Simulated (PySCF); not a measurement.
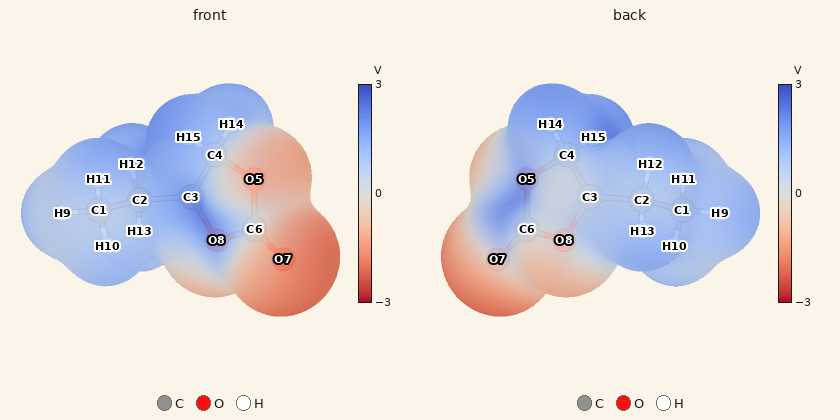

C$_{5}$H$_{7}$O$_{3}$ (doublet). The electrostatic potential painted on the density surface at 0.004 e/bohr³, seen from the front and from behind; the colour scale runs from red (negative) to blue (positive).

Geometry: GFN2-xTB.

Computed with UKS B3LYP, pcH-1 on C H O, non-relativistic, mean-field spin-orbit, GIAO in PySCF 2.14.0, density-fitted response routines.

```json
{"atom": "C", "x (Å)": "1.9349", "y (Å)": "0.3557", "z (Å)": "0.3676"}
{"atom": "C", "x (Å)": "1.0935", "y (Å)": "-0.1376", "z (Å)": "-0.8248"}
{"atom": "C", "x (Å)": "-0.3555", "y (Å)": "-0.1176", "z (Å)": "-0.5391"}
{"atom": "C", "x (Å)": "-1.1442", "y (Å)": "-1.0551", "z (Å)": "0.3177"}
{"atom": "O", "x (Å)": "-2.2899", "y (Å)": "-0.2941", "z (Å)": "0.6521"}
{"atom": "C", "x (Å)": "-2.1991", "y (Å)": "0.9399", "z (Å)": "0.1140"}
{"atom": "O", "x (Å)": "-3.0131", "y (Å)": "1.7967", "z (Å)": "0.2313"}
{"atom": "O", "x (Å)": "-1.0488", "y (Å)": "1.0632", "z (Å)": "-0.5789"}
{"atom": "H", "x (Å)": "2.9876", "y (Å)": "0.3523", "z (Å)": "0.0991"}
{"atom": "H", "x (Å)": "1.6453", "y (Å)": "1.3682", "z (Å)": "0.6350"}
{"atom": "H", "x (Å)": "1.7922", "y (Å)": "-0.2903", "z (Å)": "1.2302"}
{"atom": "H", "x (Å)": "1.3887", "y (Å)": "-1.1570", "z (Å)": "-1.0785"}
{"atom": "H", "x (Å)": "1.2863", "y (Å)": "0.5114", "z (Å)": "-1.6803"}
{"atom": "H", "x (Å)": "-1.4603", "y (Å)": "-1.9692", "z (Å)": "-0.2066"}
{"atom": "H", "x (Å)": "-0.6219", "y (Å)": "-1.3585", "z (Å)": "1.2393"}
```

Describe the electrostatic potential map.

Answer. The most negative region (about −2.0 V) lies over O7, the most positive (about +2.1 V) over C3, C4 and C6. O7 is a likely acceptor of a hydrogen bond.

Run time: the PySCF run behind this (15 atoms in its input) took 86 s on one thread of Arm Neoverse V1, with a peak memory of 0.96 GiB. The host was shared with other jobs.
